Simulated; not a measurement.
CH$_{7}$GaMgSi

The calculation's input:

```
crystal:
  periodic: [false, false, false]
  atoms:
    - {symbol: C, position_ang: [-0.434463, -1.853971, 1.785276]}
    - {symbol: Ga, position_ang: [-1.357863, -2.695275, -3.057367]}
    - {symbol: Mg, position_ang: [-0.812045, -2.209282, -0.247747]}
    - {symbol: Si, position_ang: [1.353224, -2.020089, 2.267240]}
    - {symbol: H, position_ang: [1.863566, -3.397713, 1.950759]}
    - {symbol: H, position_ang: [2.206543, -1.063747, 1.482787]}
    - {symbol: H, position_ang: [1.655961, -1.773998, 3.717874]}
    - {symbol: H, position_ang: [-0.782249, -0.835210, 2.037146]}
    - {symbol: H, position_ang: [-1.037179, -2.559786, 2.385832]}
    - {symbol: H, position_ang: [-1.310515, -3.604371, -1.423646]}
    - {symbol: H, position_ang: [-0.870430, -1.303664, -1.907286]}
basis:
  gaussian:
    orbitals: def2-TZVPD
output:
  forces: true
  orbitals: {seedname: orbitals}
hamiltonian:
  xc: pbe0
```

Command:

```sh
dft run input.yaml --threads 2 --pin off --max-ram 4350MiB --events-out events.jsonl --progress --plain --runs-dir runs
```

Geometry: PBE0-D3(BJ)/def2-SVP.

Method: isolated molecule in a Gaussian basis; Kohn-Sham density functional theory, functional PBE0.

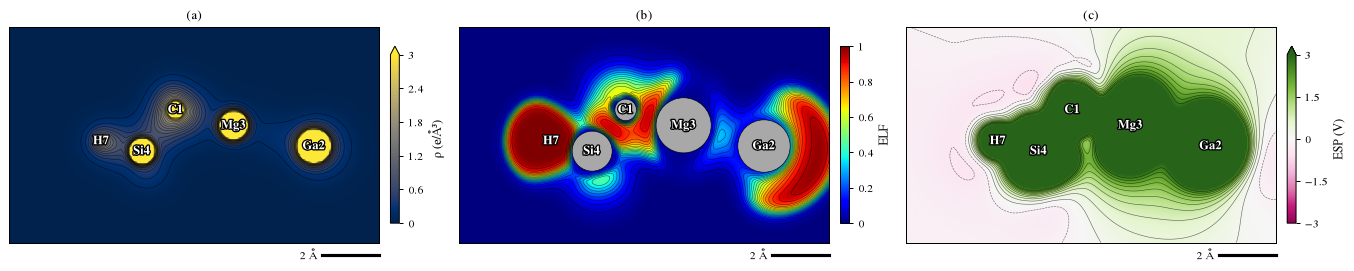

Figure 1. (a) electron density; (b) ELF; (c) electrostatic potential on the plane of atoms C1, Si4 and H7. Grey discs cover the atomic cores in the ELF map.

What does the map show?

- Atoms in the plane: C, Ga, Mg, Si and H.
- C–Si (1.86 Å): ρ is about 0.95 e/Å³ halfway; the ELF peaks at about 0.95 between the atoms, as expected for a covalent bond.
- C–Mg (2.10 Å): ρ is about 0.46 e/Å³ halfway; the ELF peaks at about 0.95 in the valence shell of C, 0.8 Å from its nucleus, and is about 0.70 at the midpoint.
- Si–H (1.50 Å): the density is about 0.78 e/Å³ at the midpoint; the ELF climbs to about 1 towards the hydrogen, as it does in any bond to H.
- In this plane, outside the dense part of the molecule, the potential is most negative (−0.6 V) near C1.

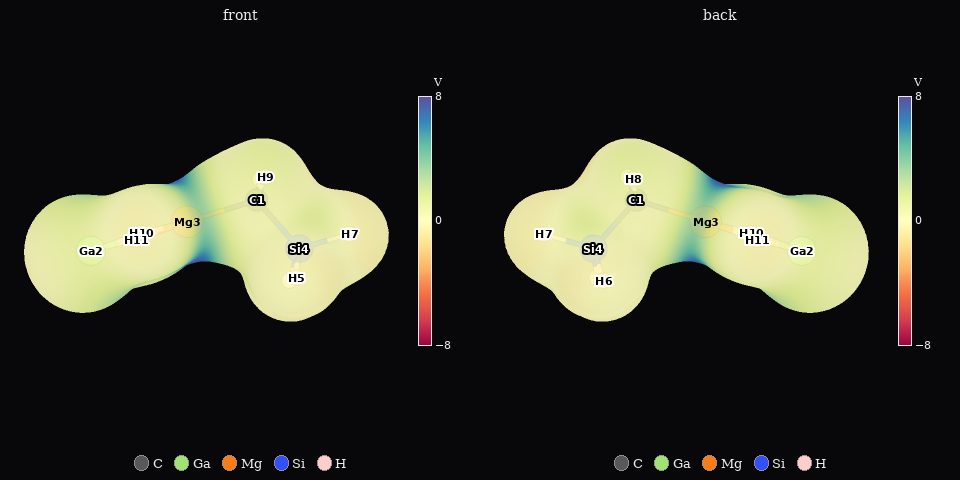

Figure 2. The electrostatic potential painted on the density surface at 0.004 e/bohr³, seen from the front and from behind; red is negative and blue positive.

Describe the electrostatic potential map.

The most negative region (about −0.5 V) lies over C1, the most positive (about +7.4 V) over Mg3.

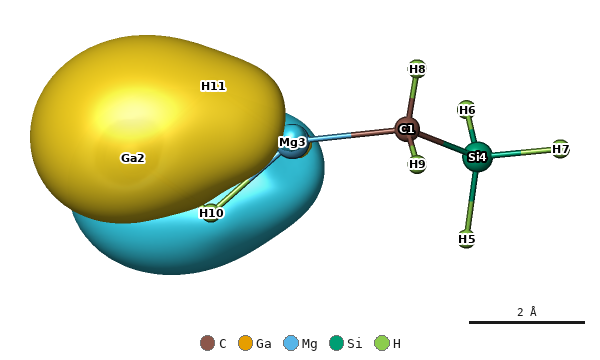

Figure 3. The LUMO at ±0.08 Å⁻³ᐟ² (yellow and cyan are the two phases), seen from one side.

What is the character of this orbital?

It lies mainly on Ga2 (about 70 %) and Mg3 (about 20 %). Its energy is −2.29 eV.

Run time: the run behind this (11 atoms in its input) needed 13 s on 2 threads of Arm Neoverse V1. The host was shared, so the time is rough. The program was a development build.
